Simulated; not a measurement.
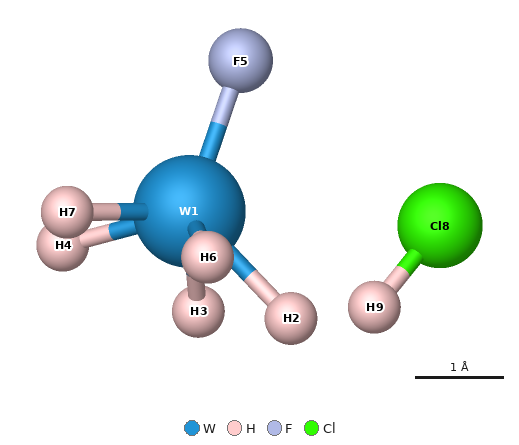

*The structure as given in the input (ball-and-stick view, seen at a tilt; atoms are numbered from 1 in the order of the input). Sticks mark near contacts.*

Bond lengths as drawn: Cl–H 1.31 Å, F–W 1.84 Å and H–W 1.69 to 1.70 Å.

# Molecular dynamics of WH$_{6}$ClF (part 1 of 3)

The run: molecular dynamics of WH$_{6}$ClF. Method and program: RKS PBE-D4/def2-SVP.

It belongs to a series of runs on one base structure; here: dynamics from the highest image of the converged band. Figures and captions count atoms from 1; the log counts them from 0 in places.

The input:
```yaml
crystal:
  periodic: [false, false, false]
  atoms:
    - { symbol: W, position_ang: [-0.09161, 0.049674, -0.132542] }
    - { symbol: H, position_ang: [0.723672, -0.532363, 1.239257] }
    - { symbol: H, position_ang: [1.43765, 0.739811, 0.115639] }
    - { symbol: H, position_ang: [0.797583, 0.441761, -1.514735] }
    - { symbol: F, position_ang: [-1.587019, 1.090076, 0.109997] }
    - { symbol: H, position_ang: [-0.323151, -1.581121, 0.245318] }
    - { symbol: H, position_ang: [-0.282022, -0.992091, -1.447309] }
    - { symbol: Cl, position_ang: [0.480738, 2.162904, 2.597245] }
    - { symbol: H, position_ang: [1.19526, 1.205947, 2.06123] }
basis:
  gaussian: { orbitals: def2-SVP }
hamiltonian:
  xc: pbe
  dispersion: d4
md:
  timestep: 0.5
  n_steps: 200
  ensemble: nve
  temperature: 300.0
  initial_velocities: maxwell_boltzmann
  seed: 7592
```

Launch command:
```bash
dft run input.yaml --threads 2 --pin off --max-ram 3072MiB --backend cpu --events-out ev --progress --plain --runs-dir out
```

Output:
```
Engine: dft, aarch64-unknown-linux-gnu
Functional definition: PBE
  parameter kappa = 0.804
  parameter beta = 0.06672455060314922
  exchange = pbe_x(kappa = kappa, mu = beta*pi^2/3)
  correlation = pbe_c(beta = beta)
998 factors; their error is unknown
mean field evaluation 1: about -17147.8731 eV, gradient 2.8e1 eV
mean field evaluation 2: about -17145.9436 eV, gradient 4.8e1 eV
mean field evaluation 4: about -17149.5406 eV, gradient 2.9e0 eV
mean field evaluation 8: about -17149.5643 eV, gradient 1.2e-1 eV
mean field evaluation 16: about -17149.5135 eV, gradient 3.1e-4 eV
mean field -17149.51345304 eV, -630.2329950416 hartree, gradient 3.7e-5 eV, S^2 0.000000; 0 other end points of the search recorded, 0 dependent functions left out
the calculation of the forces begins
reference -17149.51351244 eV, -630.2329972245 hartree; 23, 23 occupied and 71, 71 virtual orbitals, 998 factors
md step     0: t =     0.00 fs  T =   300.0 K  F+E_penalty+E_count = -17149.69502510 eV  E_kin = 0.271446 eV  conserved = -17149.42357910 eV  (27 SCF iters)
these checks for a lower state are left out or cut short: starts, cluster_reference, orbital_swaps, neighbouring_geometries, increment
998 factors; their error is unknown
mean field -17149.50886214 eV, -630.2328263289 hartree, gradient 1.1e-5 eV, S^2 0.000000; 0 other end points of the search recorded, 0 dependent functions left out
the calculation of the forces begins
reference -17149.50892153 eV, -630.2328285114 hartree; 23, 23 occupied and 71, 71 virtual orbitals, 998 factors
md step     1: t =     0.50 fs  T =   295.1 K  F+E_penalty+E_count = -17149.69059645 eV  E_kin = 0.267016 eV  conserved = -17149.42358009 eV  (30 SCF iters, 9 dispersion substeps)
[... from here on the SCF iterations and repeated set-up lines of each step are left out, up to the last step ...]
md step     2: t =     1.00 fs  T =   280.2 K  F+E_penalty+E_count = -17149.67706292 eV  E_kin = 0.253570 eV  conserved = -17149.42349266 eV  (31 SCF iters, 9 dispersion substeps)
md step     3: t =     1.50 fs  T =   257.1 K  F+E_penalty+E_count = -17149.65597596 eV  E_kin = 0.232656 eV  conserved = -17149.42331958 eV  (31 SCF iters, 9 dispersion substeps)
md step     4: t =     2.00 fs  T =   228.9 K  F+E_penalty+E_count = -17149.63020745 eV  E_kin = 0.207124 eV  conserved = -17149.42308314 eV  (30 SCF iters, 9 dispersion substeps)
md step     5: t =     2.50 fs  T =   199.8 K  F+E_penalty+E_count = -17149.60358172 eV  E_kin = 0.180757 eV  conserved = -17149.42282515 eV  (30 SCF iters, 9 dispersion substeps)
md step     6: t =     3.00 fs  T =   174.2 K  F+E_penalty+E_count = -17149.58021389 eV  E_kin = 0.157614 eV  conserved = -17149.42259976 eV  (31 SCF iters, 9 dispersion substeps)
md step     7: t =     3.50 fs  T =   156.1 K  F+E_penalty+E_count = -17149.56367093 eV  E_kin = 0.141212 eV  conserved = -17149.42245868 eV  (31 SCF iters, 9 dispersion substeps)
md step     8: t =     4.00 fs  T =   147.8 K  F+E_penalty+E_count = -17149.55617832 eV  E_kin = 0.133744 eV  conserved = -17149.42243437 eV  (31 SCF iters, 9 dispersion substeps)
md step     9: t =     4.50 fs  T =   149.9 K  F+E_penalty+E_count = -17149.55812557 eV  E_kin = 0.135597 eV  conserved = -17149.42252836 eV  (31 SCF iters, 9 dispersion substeps)
md step    10: t =     5.00 fs  T =   160.6 K  F+E_penalty+E_count = -17149.56804051 eV  E_kin = 0.145329 eV  conserved = -17149.42271151 eV  (31 SCF iters, 9 dispersion substeps)
md step    11: t =     5.50 fs  T =   176.9 K  F+E_penalty+E_count = -17149.58303030 eV  E_kin = 0.160095 eV  conserved = -17149.42293557 eV  (31 SCF iters, 9 dispersion substeps)
md step    12: t =     6.00 fs  T =   194.9 K  F+E_penalty+E_count = -17149.59951859 eV  E_kin = 0.176369 eV  conserved = -17149.42314997 eV  (30 SCF iters, 9 dispersion substeps)
md step    13: t =     6.50 fs  T =   210.8 K  F+E_penalty+E_count = -17149.61402901 eV  E_kin = 0.190713 eV  conserved = -17149.42331591 eV  (30 SCF iters, 9 dispersion substeps)
md step    14: t =     7.00 fs  T =   221.5 K  F+E_penalty+E_count = -17149.62380113 eV  E_kin = 0.200388 eV  conserved = -17149.42341295 eV  (30 SCF iters, 9 dispersion substeps)
md step    15: t =     7.50 fs  T =   225.1 K  F+E_penalty+E_count = -17149.62713317 eV  E_kin = 0.203695 eV  conserved = -17149.42343808 eV  (30 SCF iters, 9 dispersion substeps)
md step    16: t =     8.00 fs  T =   221.1 K  F+E_penalty+E_count = -17149.62345695 eV  E_kin = 0.200057 eV  conserved = -17149.42340016 eV  (30 SCF iters, 9 dispersion substeps)
md step    17: t =     8.50 fs  T =   209.9 K  F+E_penalty+E_count = -17149.61322108 eV  E_kin = 0.189907 eV  conserved = -17149.42331421 eV  (29 SCF iters, 9 dispersion substeps)
md step    18: t =     9.00 fs  T =   192.8 K  F+E_penalty+E_count = -17149.59767199 eV  E_kin = 0.174476 eV  conserved = -17149.42319596 eV  (30 SCF iters, 9 dispersion substeps)
md step    19: t =     9.50 fs  T =   171.9 K  F+E_penalty+E_count = -17149.57860796 eV  E_kin = 0.155548 eV  conserved = -17149.42306008 eV  (30 SCF iters, 9 dispersion substeps)
md step    20: t =    10.00 fs  T =   149.4 K  F+E_penalty+E_count = -17149.55814418 eV  E_kin = 0.135225 eV  conserved = -17149.42291916 eV  (32 SCF iters, 9 dispersion substeps)
md step    21: t =    10.50 fs  T =   127.9 K  F+E_penalty+E_count = -17149.53850326 eV  E_kin = 0.115719 eV  conserved = -17149.42278463 eV  (31 SCF iters, 9 dispersion substeps)
md step    22: t =    11.00 fs  T =   109.6 K  F+E_penalty+E_count = -17149.52182405 eV  E_kin = 0.099157 eV  conserved = -17149.42266716 eV  (31 SCF iters, 9 dispersion substeps)
md step    23: t =    11.50 fs  T =    96.6 K  F+E_penalty+E_count = -17149.50998055 eV  E_kin = 0.087403 eV  conserved = -17149.42257735 eV  (32 SCF iters, 9 dispersion substeps)
md step    24: t =    12.00 fs  T =    90.5 K  F+E_penalty+E_count = -17149.50440620 eV  E_kin = 0.081881 eV  conserved = -17149.42252516 eV  (32 SCF iters, 9 dispersion substeps)
md step    25: t =    12.50 fs  T =    92.2 K  F+E_penalty+E_count = -17149.50593254 eV  E_kin = 0.083414 eV  conserved = -17149.42251867 eV  (32 SCF iters, 9 dispersion substeps)
md step    26: t =    13.00 fs  T =   101.8 K  F+E_penalty+E_count = -17149.51466197 eV  E_kin = 0.092100 eV  conserved = -17149.42256236 eV  (32 SCF iters, 9 dispersion substeps)
md step    27: t =    13.50 fs  T =   118.5 K  F+E_penalty+E_count = -17149.52990025 eV  E_kin = 0.107245 eV  conserved = -17149.42265563 eV  (32 SCF iters, 9 dispersion substeps)
md step    28: t =    14.00 fs  T =   140.8 K  F+E_penalty+E_count = -17149.55017136 eV  E_kin = 0.127379 eV  conserved = -17149.42279202 eV  (31 SCF iters, 9 dispersion substeps)
md step    29: t =    14.50 fs  T =   166.2 K  F+E_penalty+E_count = -17149.57332699 eV  E_kin = 0.150368 eV  conserved = -17149.42295928 eV  (30 SCF iters, 9 dispersion substeps)
md step    30: t =    15.00 fs  T =   191.9 K  F+E_penalty+E_count = -17149.59674842 eV  E_kin = 0.173608 eV  conserved = -17149.42313995 eV  (30 SCF iters, 9 dispersion substeps)
md step    31: t =    15.50 fs  T =   214.8 K  F+E_penalty+E_count = -17149.61762841 eV  E_kin = 0.194315 eV  conserved = -17149.42331306 eV  (30 SCF iters, 9 dispersion substeps)
md step    32: t =    16.00 fs  T =   231.9 K  F+E_penalty+E_count = -17149.63331014 eV  E_kin = 0.209855 eV  conserved = -17149.42345527 eV  (30 SCF iters, 9 dispersion substeps)
md step    33: t =    16.50 fs  T =   241.1 K  F+E_penalty+E_count = -17149.64165762 eV  E_kin = 0.218114 eV  conserved = -17149.42354338 eV  (31 SCF iters, 9 dispersion substeps)
md step    34: t =    17.00 fs  T =   240.8 K  F+E_penalty+E_count = -17149.64142032 eV  E_kin = 0.217863 eV  conserved = -17149.42355720 eV  (30 SCF iters, 9 dispersion substeps)
md step    35: t =    17.50 fs  T =   231.0 K  F+E_penalty+E_count = -17149.63254041 eV  E_kin = 0.209056 eV  conserved = -17149.42348415 eV  (30 SCF iters, 9 dispersion substeps)
md step    36: t =    18.00 fs  T =   213.3 K  F+E_penalty+E_count = -17149.61632954 eV  E_kin = 0.193004 eV  conserved = -17149.42332545 eV  (29 SCF iters, 9 dispersion substeps)
md step    37: t =    18.50 fs  T =   190.5 K  F+E_penalty+E_count = -17149.59542683 eV  E_kin = 0.172326 eV  conserved = -17149.42310076 eV  (30 SCF iters, 9 dispersion substeps)
md step    38: t =    19.00 fs  T =   166.5 K  F+E_penalty+E_count = -17149.57346819 eV  E_kin = 0.150619 eV  conserved = -17149.42284965 eV  (31 SCF iters, 9 dispersion substeps)
md step    39: t =    19.50 fs  T =   145.7 K  F+E_penalty+E_count = -17149.55445872 eV  E_kin = 0.131834 eV  conserved = -17149.42262493 eV  (31 SCF iters, 9 dispersion substeps)
md step    40: t =    20.00 fs  T =   132.0 K  F+E_penalty+E_count = -17149.54195152 eV  E_kin = 0.119472 eV  conserved = -17149.42247908 eV  (32 SCF iters, 9 dispersion substeps)
md step    41: t =    20.50 fs  T =   128.0 K  F+E_penalty+E_count = -17149.53824341 eV  E_kin = 0.115796 eV  conserved = -17149.42244699 eV  (33 SCF iters, 9 dispersion substeps)
md step    42: t =    21.00 fs  T =   134.1 K  F+E_penalty+E_count = -17149.54384247 eV  E_kin = 0.121309 eV  conserved = -17149.42253355 eV  (32 SCF iters, 9 dispersion substeps)
md step    43: t =    21.50 fs  T =   148.8 K  F+E_penalty+E_count = -17149.55739070 eV  E_kin = 0.134678 eV  conserved = -17149.42271244 eV  (32 SCF iters, 9 dispersion substeps)
md step    44: t =    22.00 fs  T =   169.2 K  F+E_penalty+E_count = -17149.57606058 eV  E_kin = 0.153124 eV  conserved = -17149.42293702 eV  (32 SCF iters, 9 dispersion substeps)
md step    45: t =    22.50 fs  T =   191.3 K  F+E_penalty+E_count = -17149.59626848 eV  E_kin = 0.173112 eV  conserved = -17149.42315648 eV  (32 SCF iters, 9 dispersion substeps)
md step    46: t =    23.00 fs  T =   211.2 K  F+E_penalty+E_count = -17149.61445959 eV  E_kin = 0.191129 eV  conserved = -17149.42333072 eV  (32 SCF iters, 9 dispersion substeps)
md step    47: t =    23.50 fs  T =   225.8 K  F+E_penalty+E_count = -17149.62774261 eV  E_kin = 0.204305 eV  conserved = -17149.42343759 eV  (31 SCF iters, 9 dispersion substeps)
md step    48: t =    24.00 fs  T =   233.0 K  F+E_penalty+E_count = -17149.63425828 eV  E_kin = 0.210786 eV  conserved = -17149.42347240 eV  (31 SCF iters, 9 dispersion substeps)
md step    49: t =    24.50 fs  T =   231.9 K  F+E_penalty+E_count = -17149.63328006 eV  E_kin = 0.209837 eV  conserved = -17149.42344281 eV  (31 SCF iters, 9 dispersion substeps)
md step    50: t =    25.00 fs  T =   223.0 K  F+E_penalty+E_count = -17149.62511854 eV  E_kin = 0.201756 eV  conserved = -17149.42336270 eV  (31 SCF iters, 9 dispersion substeps)
md step    51: t =    25.50 fs  T =   207.4 K  F+E_penalty+E_count = -17149.61091955 eV  E_kin = 0.187672 eV  conserved = -17149.42324706 eV  (31 SCF iters, 9 dispersion substeps)
md step    52: t =    26.00 fs  T =   187.1 K  F+E_penalty+E_count = -17149.59242980 eV  E_kin = 0.169319 eV  conserved = -17149.42311058 eV  (32 SCF iters, 9 dispersion substeps)
md step    53: t =    26.50 fs  T =   164.5 K  F+E_penalty+E_count = -17149.57176603 eV  E_kin = 0.148800 eV  conserved = -17149.42296575 eV  (32 SCF iters, 9 dispersion substeps)
md step    54: t =    27.00 fs  T =   141.9 K  F+E_penalty+E_count = -17149.55120348 eV  E_kin = 0.128379 eV  conserved = -17149.42282479 eV  (32 SCF iters, 9 dispersion substeps)
md step    55: t =    27.50 fs  T =   121.9 K  F+E_penalty+E_count = -17149.53297400 eV  E_kin = 0.110275 eV  conserved = -17149.42269924 eV  (28 SCF iters, 9 dispersion substeps)
md step    56: t =    28.00 fs  T =   106.6 K  F+E_penalty+E_count = -17149.51907027 eV  E_kin = 0.096469 eV  conserved = -17149.42260105 eV  (32 SCF iters, 9 dispersion substeps)
md step    57: t =    28.50 fs  T =    97.8 K  F+E_penalty+E_count = -17149.51105249 eV  E_kin = 0.088512 eV  conserved = -17149.42254098 eV  (32 SCF iters, 9 dispersion substeps)
md step    58: t =    29.00 fs  T =    96.5 K  F+E_penalty+E_count = -17149.50987322 eV  E_kin = 0.087346 eV  conserved = -17149.42252764 eV  (32 SCF iters, 9 dispersion substeps)
md step    59: t =    29.50 fs  T =   103.0 K  F+E_penalty+E_count = -17149.51574085 eV  E_kin = 0.093175 eV  conserved = -17149.42256571 eV  (32 SCF iters, 9 dispersion substeps)
md step    60: t =    30.00 fs  T =   116.5 K  F+E_penalty+E_count = -17149.52804895 eV  E_kin = 0.105395 eV  conserved = -17149.42265443 eV  (32 SCF iters, 9 dispersion substeps)
md step    61: t =    30.50 fs  T =   135.5 K  F+E_penalty+E_count = -17149.54539286 eV  E_kin = 0.122606 eV  conserved = -17149.42278692 eV  (32 SCF iters, 9 dispersion substeps)
md step    62: t =    31.00 fs  T =   157.7 K  F+E_penalty+E_count = -17149.56568420 eV  E_kin = 0.142733 eV  conserved = -17149.42295079 eV  (32 SCF iters, 9 dispersion substeps)
md step    63: t =    31.50 fs  T =   180.4 K  F+E_penalty+E_count = -17149.58635736 eV  E_kin = 0.163229 eV  conserved = -17149.42312815 eV  (31 SCF iters, 9 dispersion substeps)
md step    64: t =    32.00 fs  T =   200.4 K  F+E_penalty+E_count = -17149.60465633 eV  E_kin = 0.181358 eV  conserved = -17149.42329790 eV  (31 SCF iters, 9 dispersion substeps)
md step    65: t =    32.50 fs  T =   215.0 K  F+E_penalty+E_count = -17149.61797619 eV  E_kin = 0.194540 eV  conserved = -17149.42343664 eV  (30 SCF iters, 9 dispersion substeps)
md step    66: t =    33.00 fs  T =   221.8 K  F+E_penalty+E_count = -17149.62423464 eV  E_kin = 0.200713 eV  conserved = -17149.42352122 eV  (30 SCF iters, 9 dispersion substeps)
md step    67: t =    33.50 fs  T =   219.6 K  F+E_penalty+E_count = -17149.62223627 eV  E_kin = 0.198705 eV  conserved = -17149.42353170 eV  (32 SCF iters, 9 dispersion substeps)
md step    68: t =    34.00 fs  T =   208.4 K  F+E_penalty+E_count = -17149.61197772 eV  E_kin = 0.188522 eV  conserved = -17149.42345547 eV  (31 SCF iters, 9 dispersion substeps)
md step    69: t =    34.50 fs  T =   189.6 K  F+E_penalty+E_count = -17149.59482275 eV  E_kin = 0.171529 eV  conserved = -17149.42329380 eV  (31 SCF iters, 9 dispersion substeps)
md step    70: t =    35.00 fs  T =   166.2 K  F+E_penalty+E_count = -17149.57345771 eV  E_kin = 0.150391 eV  conserved = -17149.42306679 eV  (32 SCF iters, 9 dispersion substeps)
md step    71: t =    35.50 fs  T =   142.3 K  F+E_penalty+E_count = -17149.55155644 eV  E_kin = 0.128742 eV  conserved = -17149.42281415 eV  (33 SCF iters, 9 dispersion substeps)
md step    72: t =    36.00 fs  T =   122.2 K  F+E_penalty+E_count = -17149.53314720 eV  E_kin = 0.110558 eV  conserved = -17149.42258946 eV  (33 SCF iters, 9 dispersion substeps)
md step    73: t =    36.50 fs  T =   109.8 K  F+E_penalty+E_count = -17149.52178133 eV  E_kin = 0.099335 eV  conserved = -17149.42244587 eV  (29 SCF iters, 9 dispersion substeps)
md step    74: t =    37.00 fs  T =   107.5 K  F+E_penalty+E_count = -17149.51971775 eV  E_kin = 0.097299 eV  conserved = -17149.42241885 eV  (33 SCF iters, 9 dispersion substeps)
md step    75: t =    37.50 fs  T =   115.9 K  F+E_penalty+E_count = -17149.52738180 eV  E_kin = 0.104868 eV  conserved = -17149.42251339 eV  (33 SCF iters, 9 dispersion substeps)
md step    76: t =    38.00 fs  T =   133.3 K  F+E_penalty+E_count = -17149.54328835 eV  E_kin = 0.120586 eV  conserved = -17149.42270243 eV  (32 SCF iters, 9 dispersion substeps)
md step    77: t =    38.50 fs  T =   156.4 K  F+E_penalty+E_count = -17149.56445170 eV  E_kin = 0.141514 eV  conserved = -17149.42293753 eV  (31 SCF iters, 9 dispersion substeps)
md step    78: t =    39.00 fs  T =   181.2 K  F+E_penalty+E_count = -17149.58712472 eV  E_kin = 0.163959 eV  conserved = -17149.42316607 eV  (31 SCF iters, 9 dispersion substeps)
md step    79: t =    39.50 fs  T =   203.6 K  F+E_penalty+E_count = -17149.60761268 eV  E_kin = 0.184266 eV  conserved = -17149.42334644 eV  (32 SCF iters, 9 dispersion substeps)
md step    80: t =    40.00 fs  T =   220.5 K  F+E_penalty+E_count = -17149.62293151 eV  E_kin = 0.199476 eV  conserved = -17149.42345586 eV  (30 SCF iters, 9 dispersion substeps)
md step    81: t =    40.50 fs  T =   229.5 K  F+E_penalty+E_count = -17149.63118679 eV  E_kin = 0.207697 eV  conserved = -17149.42348967 eV  (30 SCF iters, 9 dispersion substeps)
md step    82: t =    41.00 fs  T =   230.1 K  F+E_penalty+E_count = -17149.63167127 eV  E_kin = 0.208215 eV  conserved = -17149.42345676 eV  (30 SCF iters, 9 dispersion substeps)
md step    83: t =    41.50 fs  T =   222.6 K  F+E_penalty+E_count = -17149.62475255 eV  E_kin = 0.201380 eV  conserved = -17149.42337233 eV  (30 SCF iters, 9 dispersion substeps)
md step    84: t =    42.00 fs  T =   208.2 K  F+E_penalty+E_count = -17149.61164950 eV  E_kin = 0.188397 eV  conserved = -17149.42325284 eV  (30 SCF iters, 9 dispersion substeps)
md step    85: t =    42.50 fs  T =   189.1 K  F+E_penalty+E_count = -17149.59417490 eV  E_kin = 0.171061 eV  conserved = -17149.42311399 eV  (30 SCF iters, 9 dispersion substeps)
md step    86: t =    43.00 fs  T =   167.5 K  F+E_penalty+E_count = -17149.57448687 eV  E_kin = 0.151518 eV  conserved = -17149.42296908 eV  (30 SCF iters, 9 dispersion substeps)
```

Run time: the PBE-D4/def2-SVP dynamics run behind this (9 atoms in its input) took 6 min on 2 threads of Arm Neoverse V1, with a peak memory of 0.13 GiB. The host was shared, and the program was a development build.
